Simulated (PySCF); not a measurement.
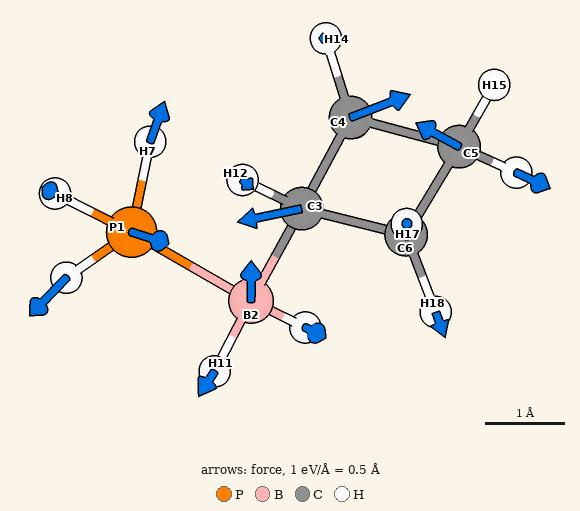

Starting geometry of C$_{4}$H$_{12}$BP with the computed forces as blue arrows. A ball-and-stick model, seen at a tilt.

The start comes from GFN2-xTB. Its atoms were then displaced at random by about 0.01 Å.

All numbers below come from PBE0-D3(BJ)/def2-SVP geometry optimisation, gas phase (PySCF 2.14.0, density-fitted response routines). 

> Is this structure relaxed? If not, where do the atoms go?

It isn't relaxed: the largest force vector, on an H atom, is 1.85 eV/Å. The final displacements have little in common with the starting forces (cosine between the two patterns 0.19). The atom that moves furthest after the best rigid fit is an H atom (0.28 Å). By element the largest moves are H 0.28 Å, B 0.13 Å, C 0.12 Å, P 0.07 Å. Some distances before and after: H–P 1.349 → 1.416 Å, B–H 1.182 → 1.228 Å, C–C 1.517 → 1.555 Å, C–H 1.063 → 1.100 Å. Among the angles between lasting bonds that change: B–P–H 124.9° → 117.6°, P–B–C 103.4° → 108.7°, P–B–H 105.2° → 101.2°. After 6 geometry steps the energy has fallen by 27.1 kJ/mol.

The PBE0-D3(BJ)/def2-SVP geometry optimisation behind this (18 atoms in its input) took 1.7 min on one thread of Arm Neoverse N1, with a peak memory of 0.6 GiB. The host was shared with other jobs.
